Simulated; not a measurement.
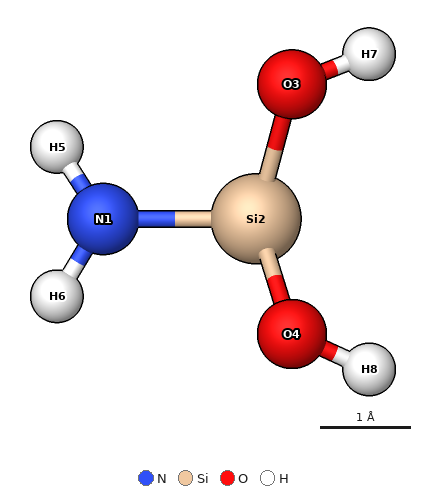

The structure (ball-and-stick view, seen at a tilt; atoms are numbered from 1 in the order of the input). Bond lengths as drawn: H–N 1.01 Å, H–O 0.96 Å, N–Si 1.70 Å and O–Si 1.65 Å.

**Single-point calculation, with input and output: SiNH4O2 (charge +1)**

SiNH4O2, charge +1, computed with r2SCAN0/cc-pVDZ, RKS.

The geometry is that of the parent species in another charge or spin state. The geometry comes from this level: PBE0-D4/def2-TZVP.

### Input file
```yaml
crystal:
  periodic: [false, false, false]
  atoms:
    - {symbol: N, position_ang: [-0.498000, 1.267000, 0.129300]}
    - {symbol: Si, position_ang: [0.096000, -0.243600, -0.376000]}
    - {symbol: O, position_ang: [1.641600, -0.288300, 0.202600]}
    - {symbol: O, position_ang: [-0.956500, -1.334700, 0.277900]}
    - {symbol: H, position_ang: [0.071200, 2.094000, 0.065100]}
    - {symbol: H, position_ang: [-1.483600, 1.467400, 0.110500]}
    - {symbol: H, position_ang: [2.250900, -0.848000, -0.280900]}
    - {symbol: H, position_ang: [-1.029400, -2.171000, -0.184200]}
basis:
  gaussian: {orbitals: cc-pVDZ}
total_charge: 1
hamiltonian: {xc: {name: r2SCAN0}}
accuracy: high
output: {orbitals: {seedname: orbitals}}
```

Run on 1 thread of Arm Neoverse V1, 24 GiB of memory available, shared host.

Launch command:
```bash
dft run in.yaml --threads 1 --pin off --max-ram 3480MiB --events-out events.jsonl --progress --plain --runs-dir runs
```

### The program's output
```
Functional definition: r2SCAN0
  name "r2SCAN0"
  parameter a = 0.25
  parameter k0 = 0.174
  parameter k1 = 0.065
  parameter a1 = 4.9479
  exchange = (1 - a)*r2scan_x(k0 = k0, k1 = k1, a1 = a1) + a*exact_x
  correlation = r2scan_c
1809 factors; integrals over basis functions are off by at most 3.9e-9 eV
mean field evaluation 1: about -13496.4514 eV, gradient 1.0e2 eV
mean field evaluation 2: about -13462.5236 eV, gradient 1.6e2 eV
mean field evaluation 4: about -13516.0701 eV, gradient 1.2e1 eV
mean field evaluation 8: about -13516.6076 eV, gradient 9.7e-1 eV
mean field evaluation 16: about -13516.6102 eV, gradient 6.8e-5 eV
mean field -13516.61022992 eV, -496.7262640619 hartree, gradient 7.4e-8 eV, S^2 0.000000; 0 other end points of the search recorded, 0 dependent functions left out
reference -13516.61023051 eV, -496.7262640836 hartree; 20, 20 occupied and 60, 60 virtual orbitals, 1809 factors
Total energy: -13516.61023051 eV, -496.7262640836 hartree
```

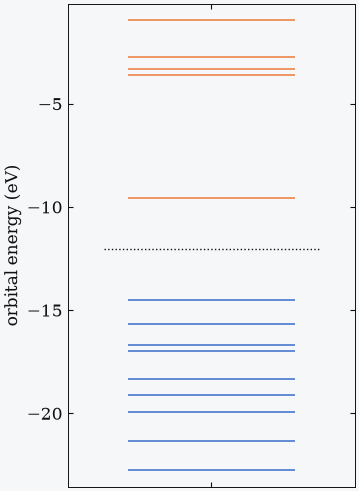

Orbital energies near the frontier; the dotted line parts filled from empty levels, and levels within 0.02 eV of each other stand side by side. Highest filled −14.49 eV, lowest empty −9.59 eV, 4.90 eV apart.

### Key numbers

- outcome: converged
- total energy: −496.726264 hartree
- basis functions: 80
- SCF solution under orbital rotations: stable
- HOMO: −14.49 eV
- LUMO: −9.59 eV
- wall time: 12 s
- peak memory: 0.29 GiB
